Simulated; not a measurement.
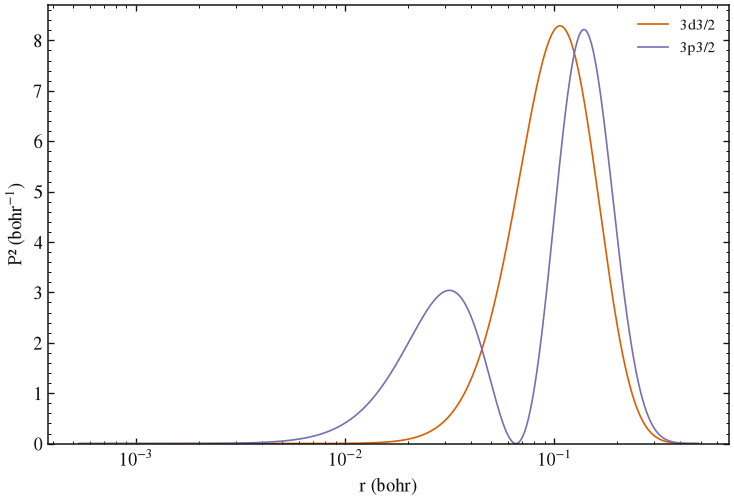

System: the plutonium ion Pu⁶⁶⁺, configuration [Ar] 3d10. All numbers are computed, not measured: Dirac Kohn-Sham, PBE, spin-unpolarised, spherical densities, point nucleus (the in-house radial solver).

The plot shows the radial probability densities P² (large components) of 3d3/2 and 3p3/2.

Question: What does the plot show?

Answer: 3d3/2: outer maximum at 0.106 bohr, ⟨r⟩ = 0.127 bohr, 0 nodes, eigenvalue −7955 eV; 3p3/2: outer maximum at 0.139 bohr, ⟨r⟩ = 0.148 bohr, 1 node, eigenvalue −8466 eV.

Cost: the run behind this took 0.1 s on one thread (processor not recorded).
